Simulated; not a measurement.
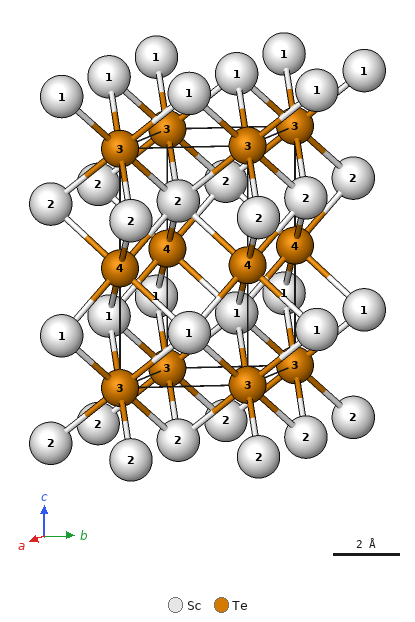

The input geometry (ball-and-stick view of the cell of the calculation, seen slightly off an axis; neighbours outside the cell are drawn fainter; atoms are numbered from 1 in the order of the input). An atom can appear more than once, as a periodic image. Near neighbours in the periodic cell (some may lie outside the picture): Sc has 6 Te at 2.93 Å; Te has 6 Sc at 2.93 Å.

**Density-of-states calculation, with input and output: ScTe**

System: ScTe (P6₃/mmc, 4 atoms in the cell).
Method: DFT wPBEh, scalar-relativistic, plane waves, PAW, no spin polarisation (unnamed code).

Figures and captions count atoms from 1; the log counts them from 0 in places.

## The program's output
```
Warning: output.stress: scf.convergence.dr2_threshold = 1e-7 eV (the SCF's general default) is looser than the 4e-10 eV advised for a printed stress (1e-10 eV for each atom of the cell: 4). What an SCF threshold leaves in a stress goes as its square root, and in the free energy as the threshold itself, and one threshold admits the most on a small cell: of the crystals measured, under no hybrid functional and no lock of the moments, on runs that ended without the residual-converged pass, on stresses that held no estimate of that error, the worst erred by over 100 MPa in a component at 1e-7 eV an atom and by under 5 at 1e-10. Set scf.convergence.dr2_threshold to 4e-10 eV or tighter. The threshold is an SCF's pass mark: one that does not reach it within its budget of iterations ends unconverged, or closes short of it on a stop that the run arms, and scf.convergence.dr2_threshold's page says what that costs each kind of run
Warning: output.stress: scf.exx.energy_threshold = 1e-6 eV is looser than the 4e-8 eV advised for a stress under a hybrid functional (1e-8 eV for each atom of the cell: 4). Every SCF of the exchange loop can meet its threshold on dr2 while the loop round them stops early: no threshold on dr2 bounds what that leaves in the stress. Set scf.exx.energy_threshold to 4e-8 eV or tighter. The threshold is the loop's pass mark: a loop that does not reach it within its budget of cycles ends unconverged, and scf.exx.energy_threshold's page has the law
scf.n_extra_bands = 13 over 27 filled bands (N_el = 54.0): the run solves 40 bands
Engine: dft, aarch64-unknown-linux-gnu
Pseudopotentials: kind: paw
Pseudopotential: Sc, paw, valence charge 11, recommended cutoff 420 eV (normal), Sc.paw
Pseudopotential: Te, paw, valence charge 16, recommended cutoff 420 eV (normal), Te.paw
Functional definition: wPBEh
  parameter a = 0.25
  parameter omega = 0.11/bohr
  exchange = wpbe_x - a*pbe_x_sr(omega) + a*exact_x_sr(omega)
  correlation = pbe_c
Crystal: 4 atoms, lattice volume = 99.102 Å³
Basis set: ecut = 420 eV, 1933 PW (Γ), exchange–correlation on 54×54×100 points (8 copies of the dense FFT grid, shifted against one another)
Bands: 40, of which v1, the nominal top of the filled ones, is band 27 counted from 1 (26 counted from 0)
Symmetry: 24 space group operations
Space group: P63/mmc (ITA 194), of the structure as read, at distance tolerance 4.6e-5 Å
k-points: 21 of 144
Non-local potential: Sc, projectors of the file, l = 0: 3, l = 1: 2, l = 2: 3, l = 3: 1
Non-local potential: Te, projectors of the file, l = 0: 2, l = 1: 2, l = 2: 2, l = 3: 2
PAW form: soft (Blöchl's): semilocal exchange-correlation on the pseudo side does not see the compensation charge
PAW frozen core: Sc, regenerated for the run's functional, and the local potential with it (the file was generated under x = pbe(κ = 0.804, μ = 0.2195149727645171), c = pbe(β = 0.06672455060314922))
PAW frozen core: Te, regenerated for the run's functional, and the local potential with it (the file was generated under x = pbe(κ = 0.804, μ = 0.2195149727645171), c = pbe(β = 0.06672455060314922))
PAW one-centre angular grid: Sc, 590 points (default); XC on 64 Gauss nodes
PAW one-centre angular grid: Te, 590 points (default); XC on 64 Gauss nodes
Initial density: superposition of atomic densities (neutral atoms: chi_scale 0, normalization atom), corrected by the library's trained network
Initial wavefunctions: pseudopotential atomic-orbital guess
Functional: x = wpbeh, c = pbe(β = 0.06672455060314922), warm-up for x = wpbeh + 0.25 (exact − pbe) at short range (hse, ω = 0.20786987370883472 Å⁻¹), c = pbe(β = 0.06672455060314922); HSE06 as its authors and Libxc compose it (pw.x's `hse`: `xc: hse06`)
SCF iter   1: F=—  HF=-18230.259456 eV  |F-HF|=—  |Δ(HF+E_count)|=         —  Δρ=3.42e-3  dr2=1.04e-2  ethr=1.77e-3  ⟨swp⟩=7.1  Hψ=3381  notcnv=0
preconditioner: auto → none  [insulator: Δε(μ)=0.075 eV  Ē_g=8.002 eV  σ=0.050 eV  W_gap=0.64  n_scr=22 (ndim 8)  ℏωp=15.8 eV  f_vac=0.000  D(μ)=4.56/eV (n_scr^D=36)]
iter 2 solved again at ethr=1.87e-6 eV; its pass at ethr=1.93e-5 eV (dr2=1.01e-3 eV) is discarded
SCF iter   2: F=—  HF=-18230.258749 eV  |F-HF|=—  |Δ(HF+E_count)|=   7.07e-4  Δρ=1.31e-3  dr2=1.00e-3  ethr=1.87e-6  ⟨swp⟩=2.1  Hψ=3432  notcnv=0  defer=2
SCF iter   3: F=—  HF=-18230.259130 eV  |F-HF|=—  |Δ(HF+E_count)|=   3.80e-4  Δρ=3.26e-4  dr2=4.46e-5  ethr=1.86e-6  ⟨swp⟩=3.0  Hψ=1498  notcnv=0  defer=1
SCF iter   4: F=—  HF=-18230.259179 eV  |F-HF|=—  |Δ(HF+E_count)|=   4.96e-5  Δρ=2.60e-5  dr2=2.94e-7  ethr=8.26e-8  ⟨swp⟩=3.0  Hψ=1622  notcnv=0  defer=1
SCF iter   5: F=—  HF=-18230.259180 eV  |F-HF|=—  |Δ(HF+E_count)|=   5.52e-7  Δρ=5.90e-6  dr2=1.76e-8  ethr=5.45e-10  ⟨swp⟩=4.0  Hψ=2387  notcnv=0
SCF iter   6: F=-18230.259180 eV  HF=-18230.259180 eV  |F-HF|=2.40e-10  |Δ(HF+E_count)|=   3.81e-9  Δρ=1.03e-6  dr2=5.41e-10  ethr=3.27e-11  ⟨swp⟩=3.0  Hψ=1593  notcnv=0
SCF 1 converged in 6 iterations: F = -18230.259180 eV  dr2 = 5.41e-10
  greatest PAW one-centre occupation: 0.998 electrons in one spin orbital (limit 2), on the Te atom at site 2 (counted from 0), in its partial waves of l = 2
Initial density: handed on by an earlier stage of this run
Initial wavefunctions: those handed on with the density
Functional: x = wpbeh + 0.25 (exact − pbe) at short range (hse, ω = 0.20786987370883472 Å⁻¹), c = pbe(β = 0.06672455060314922); HSE06 as its authors and Libxc compose it (pw.x's `hse`: `xc: hse06`)
Exchange kernel: α = 0.2500, screened, ω = 0.2079 Å⁻¹, Wigner–Seitz truncation, v(0) = 1046.7362 eV·Å³, q-mesh 6×6×4, nearest image of the exchange supercell L = 23.60 Å, pair-density grid 20×20×32, without the augmentation charges, whose exchange is taken in its separable form by FFT convolution over the k-point mesh (sized by the pseudopotential files, 24×24×50 at the most), smooth part of the exact exchange by density-matrix convolution
Frozen-core exchange: fock
iter 1 solved again at ethr=6.96e-4 eV; its pass at ethr=1.00e-1 eV (dr2=3.76e-1 eV) is discarded
SCF iter   1: F=—  HF=-18239.861924 eV  |F-HF|=—  |Δ(HF+E_count)|=         —  Δρ=1.55e-2  dr2=4.75e-1  ethr=6.96e-4  ⟨swp⟩=4.4  Hψ=3929  notcnv=0
preconditioner: auto → none  [insulator: Δε(μ)=0.105 eV  Ē_g=9.537 eV  σ=0.050 eV  W_gap=0.55  n_scr=22 (ndim 8)  ℏωp=15.8 eV  f_vac=0.000  D(μ)=5.60/eV (n_scr^D=54)]
SCF iter   2: F=—  HF=-18239.745466 eV  |F-HF|=—  |Δ(HF+E_count)|=   1.16e-1  Δρ=7.70e-3  dr2=8.97e-2  ethr=6.96e-4  ⟨swp⟩=4.1  Hψ=2511  notcnv=0
SCF iter   3: F=—  HF=-18239.717710 eV  |F-HF|=—  |Δ(HF+E_count)|=   2.78e-2  Δρ=1.42e-3  dr2=4.16e-3  ethr=1.63e-4  ⟨swp⟩=4.0  Hψ=2229  notcnv=0
SCF iter   4: F=—  HF=-18239.736211 eV  |F-HF|=—  |Δ(HF+E_count)|=   1.85e-2  Δρ=1.05e-3  dr2=2.10e-3  ethr=2.70e-6  ⟨swp⟩=4.1  Hψ=2395  notcnv=0
SCF iter   5: F=—  HF=-18239.735563 eV  |F-HF|=—  |Δ(HF+E_count)|=   6.48e-4  Δρ=1.21e-4  dr2=3.47e-5  ethr=2.70e-6  ⟨swp⟩=3.5  Hψ=1560  notcnv=0
SCF iter   6: F=-18239.735748 eV  HF=-18239.735751 eV  |F-HF|=3.39e-6  |Δ(HF+E_count)|=   1.88e-4  Δρ=8.87e-5  dr2=1.15e-5  ethr=2.20e-8  ⟨swp⟩=4.4  Hψ=2478  notcnv=0
SCF 2 stopped early in 6 iterations: F = -18239.735748 eV  dr2 = 1.15e-5
  greatest PAW one-centre occupation: 0.998 electrons in one spin orbital (limit 2), on the Te atom at site 3 (counted from 0), in its partial waves of l = 2
hybrid outer 1: dexx = +2.042e-2 eV, tail = 1.46e-4 eV
Exchange kernel: α = 0.2500, screened, ω = 0.2079 Å⁻¹, Wigner–Seitz truncation, v(0) = 1046.7362 eV·Å³, q-mesh 6×6×4, nearest image of the exchange supercell L = 23.60 Å, pair-density grid 20×20×32, without the augmentation charges, whose exchange is taken in its separable form by FFT convolution over the k-point mesh (sized by the pseudopotential files, 24×24×50 at the most), smooth part of the exact exchange by density-matrix convolution
Frozen-core exchange: fock
SCF iter   1: F=—  HF=-18239.735394 eV  |F-HF|=—  |Δ(HF+E_count)|=         —  Δρ=6.88e-5  dr2=9.36e-6  ethr=1.36e-6  ⟨swp⟩=4.0  Hψ=1793  notcnv=0
preconditioner: auto → Kerker (q_TF=auto, 2.466 Å⁻¹)  [metal: Δε(μ)=0.038 eV  Ē_g=9.299 eV  σ=0.050 eV  W_gap=0.38  n_scr=22 (ndim 8)  ℏωp=15.8 eV  f_vac=0.000  D(μ)=4.97/eV (n_scr^D=36)]
SCF iter   2: F=—  HF=-18239.735393 eV  |F-HF|=—  |Δ(HF+E_count)|=   1.34e-6  Δρ=2.10e-5  dr2=4.60e-7  ethr=1.22e-8  ⟨swp⟩=3.4  Hψ=1925  notcnv=0
SCF iter   3: F=—  HF=-18239.735394 eV  |F-HF|=—  |Δ(HF+E_count)|=   9.82e-7  Δρ=1.11e-5  dr2=2.69e-7  ethr=5.46e-10  ⟨swp⟩=4.3  Hψ=2135  notcnv=0
SCF iter   4: F=—  HF=-18239.735394 eV  |F-HF|=—  |Δ(HF+E_count)|=   7.79e-8  Δρ=3.72e-6  dr2=2.89e-8  ethr=4.65e-10  ⟨swp⟩=2.6  Hψ=1436  notcnv=0
SCF iter   5: F=-18239.735394 eV  HF=-18239.735394 eV  |F-HF|=3.46e-10  |Δ(HF+E_count)|=   6.96e-9  Δρ=9.31e-7  dr2=3.00e-9  ethr=4.83e-11  ⟨swp⟩=3.4  Hψ=1824  notcnv=0
SCF 3 converged in 5 iterations: F = -18239.735394 eV  dr2 = 3.00e-9
  Residual-converged pass: ⟨swp⟩=3.0  Hψ=1656  notcnv=0  max |occ|·‖R‖ = 2.4e-6 eV (tolerance 2.4e-6 eV)  dr2=3.02e-9  dr2_onsite=6.81e-11  max |Δocc| = 1.3e-11
```

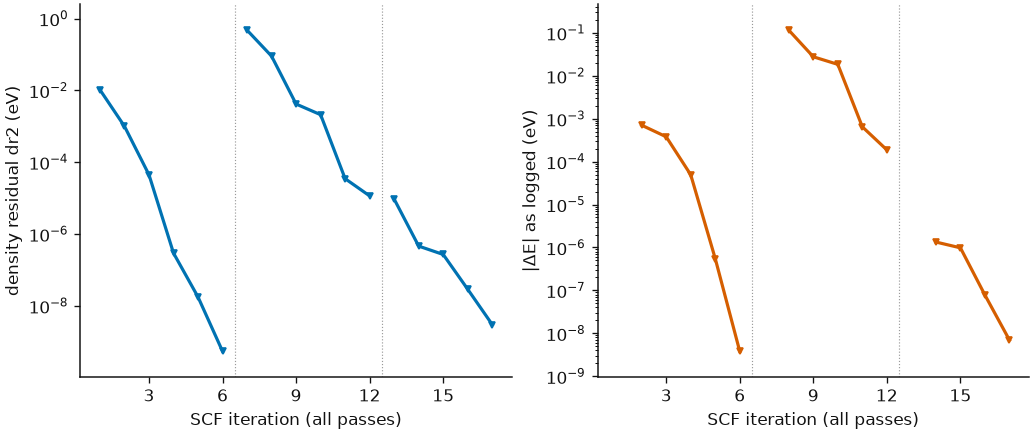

Convergence of the self-consistent field: density residual dr2 and size of the energy change against the SCF iteration. The run starts with a semilocal functional; after that each stretch between dotted lines is one SCF of the hybrid functional between two exact rebuilds of the exchange operator by the outer loop. Early passes are stopped at a loose threshold. The passes take 6, 6 and 5 iterations.

```
hybrid outer 2: dexx = +9.857e-7 eV, tail = 2.52e-8 eV, Δε = 3.70e-3 eV (about 8.68e-5 eV left of the loop's levels)
hybrid SCF converged: 2 outer / 11 inner (+6 warm-up), last move |dexx| = 9.86e-7 eV, tail = 2.52e-8 eV
Stability not checked: this state was not tested for a lower state beside it, because the functional holds exact exchange (a hybrid, or Hartree-Fock), whose exchange loop this test does not read (fock_operator; see scf.lower_state_search)
Free energy (F): -18239.735394 eV
Frozen-core exchange: fock
Harris-Foulkes:  -18239.735394 eV  (|F-HF|=3.46e-10)
Internal energy: -18239.729181 eV  (E = F + TS)
E sigma→0 (E₀):  -18239.732288 eV
Entropy (-TS):   -0.006212 eV (-1.553 meV/atom)
Fermi energy:    12.337645 eV
--- Per-component energies (eV) ---
  E_band       = -861.464464
  E_kinetic    = 888.240431
  E_local      = -3807.159694  (includes V_loc(G=0)·N_el)
  E_nonlocal   = -458.528368
  E_hartree    = 2045.225431
  E_xc         = -371.452420
  E_vxc        = -377.609917  (∫ρ·V_xc dr)
  E_exx        = -157.808432  (= α·E_x^exact, valence–valence)
  E_paw        = -11172.533659  (= ΣΔE_a)
  E_vpaw       = -881.241358  (= ΣTr[D̂ρ^β])
  E_aug_tail   = -0.000417  (compensation charges beyond the density's cutoff)
  E_ewald      = -5205.153925
  E_core_change = -0.558130  (= ΣΔE_core)
  E_smearing   = -0.006212  (= −TS)
  E_closure    = 0.000001  (closes the sum)
  Σ components = -18239.735394   (vs F -18239.735394, Δ=3.64e-12)
--- Forces (eV/Å), atoms counted from 1 ---
  atom   1  Sc     0.00000000     0.00000000    -0.00000000
  atom   2  Sc    -0.00000000    -0.00000000     0.00000000
  atom   3  Te     0.00000000    -0.00000000     0.00000000
  atom   4  Te    -0.00000000     0.00000000     0.00000000
  max |Σ_I F_I| component: 3.47e-18 eV/Å
--- Stress (GPa, compression-positive) ---
        2.079113       0.000000       0.000000
       -0.000000       2.079113       0.000000
        0.000000       0.000000       2.000582
  P = ⅓ Tr σ = 2.0529 GPa (20.529 kbar)
--- Band table (eV; the first three rows and the last of 21) ---
  k-point 0: bands = ["-42.8360", "-42.8339", "-28.0042", "-28.0042", "-28.0001", "-28.0001", "-27.9911", "-27.9783", "-27.9783", "-27.9779", "-27.9768", "-27.9768", "-20.0081", "-19.9643", "-19.8356", "-19.8356", "-19.8301", "-19.8301", "-2.7220", "-1.4495", "4.5220", "9.1877", "9.1877", "9.9881", "10.1221", "10.1221", "11.5509", "12.6230", "12.6230", "12.9820", "12.9820", "13.6704", "14.6546", "15.4486", "15.4486", "15.4655", "15.4655", "17.2210", "18.2749", "18.2749"]
  k-point 1: bands = ["-42.8357", "-42.8342", "-28.0036", "-28.0036", "-28.0007", "-28.0007", "-27.9892", "-27.9799", "-27.9781", "-27.9781", "-27.9770", "-27.9770", "-20.0018", "-19.9709", "-19.8348", "-19.8348", "-19.8309", "-19.8309", "-2.5758", "-1.6932", "5.1044", "8.5159", "9.2796", "9.2796", "9.9117", "9.9117", "12.5191", "12.9394", "12.9394", "13.1254", "13.1254", "13.5940", "15.0526", "15.0526", "15.0855", "15.1790", "15.1790", "16.4992", "18.9284", "18.9284"]
  k-point 2: bands = ["-42.8350", "-42.8350", "-28.0021", "-28.0021", "-28.0021", "-28.0021", "-27.9845", "-27.9845", "-27.9776", "-27.9776", "-27.9776", "-27.9776", "-19.9865", "-19.9865", "-19.8329", "-19.8329", "-19.8329", "-19.8329", "-2.1796", "-2.1796", "6.5841", "6.5841", "9.5448", "9.5448", "9.5448", "9.5448", "13.2634", "13.2634", "13.3161", "13.3161", "13.3161", "13.3161", "14.7445", "14.7445", "14.7445", "14.7445", "15.8058", "15.8058", "20.1789", "20.1789"]
  k-point 20: bands = ["-42.8296", "-42.8296", "-28.0037", "-28.0037", "-28.0000", "-28.0000", "-27.9811", "-27.9811", "-27.9754", "-27.9754", "-27.9753", "-27.9753", "-19.9685", "-19.9685", "-19.8878", "-19.8878", "-19.8748", "-19.8748", "-0.9220", "-0.9220", "6.1982", "6.1982", "6.8027", "6.8027", "7.5957", "7.5957", "12.9439", "12.9439", "13.5365", "13.5365", "13.9458", "13.9458", "14.7642", "14.7642", "15.6003", "15.6003", "16.3573", "16.3573", "19.1503", "19.1503"]
--- Löwdin populations: 4 sites ---
  site symbol       q [e]
     0     Sc     10.4725
     1     Sc     10.4725
     2     Te     16.3525
     3     Te     16.3525
  spilling = 0.006481 (of n_electrons = 54.000000)
```

## File populations.tsv
```
# site	symbol	l	j	q
# orbitals = lowdin
# n_electrons = 54.000000
# spilling = 0.006481
0	Sc	0_3S	-	1.981418
0	Sc	0_4S	-	0.525553
0	Sc	1_3P	-	5.995917
0	Sc	2_3D	-	1.969648
1	Sc	0_3S	-	1.981418
1	Sc	0_4S	-	0.525553
1	Sc	1_3P	-	5.995917
1	Sc	2_3D	-	1.969648
2	Te	0_5S	-	1.691638
2	Te	1_5P	-	4.664460
2	Te	2_4D	-	9.996367
3	Te	0_5S	-	1.691638
3	Te	1_5P	-	4.664460
3	Te	2_4D	-	9.996367
```

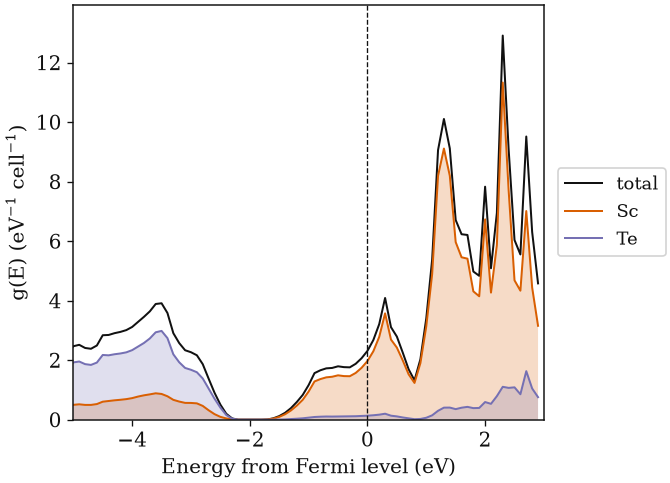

Density of states (projected on Löwdin-orthogonalised atomic shells), with energies from the Fermi level. There are states at the Fermi level: a metal at this level of theory.

The run was set up as follows.

## Input
```yaml
crystal:
  lattice:
    - [3.9333224538, 1.0e-10, 0.0]
    - [-1.966661227, 3.4063571663, 0.0]
    - [0.0, 0.0, 7.3966392496]
  atoms:
    - { symbol: Sc, position: [0.3333333333, 0.6666666667, 0.25] }
    - { symbol: Sc, position: [0.6666666667, 0.3333333333, 0.75] }
    - { symbol: Te, position: [0.0, 0.0, 0.0] }
    - { symbol: Te, position: [0.0, 0.0, 0.5] }
basis:
  ecutwfc: 420
  ecutrho_ratio: 4
kpoints:
  mp_grid: { grid: [6, 6, 4] }
hamiltonian:
  xc: wpbeh
scf:
  occupations: { method: gaussian, width: 0.05 }
  n_extra_bands: 13
output:
  forces: true
  stress: true
  eigenvalues: true
  populations: true
  dos: { projected: true, de: 0.02 }
```

Run as:
```bash
dft run input.yaml --threads 4 --pin off --max-ram 8192MiB --backend cpu --events-out ev --progress --plain --runs-dir out
```

## Key numbers

```csv
quantity,value
outcome,converged
space group (tolerance 0.01 Å),P6₃/mmc (194)
electrons treated,54
free energy,−18239.7354 eV
Fermi energy,12.338 eV
gap on the k-point mesh,none (metallic)
pressure,2.05 GPa
largest force (length of the vector),under 0.001 eV/Å
hardware,"4 threads of Arm Neoverse V2, 24 GiB of memory available, shared host"
wall time,39 s (CPU time 2.2 min)
peak memory,2.9 GiB
```

The program warns: the exchange loop's threshold is looser than advised for the stress; the SCF threshold is looser than advised for the printed stress.
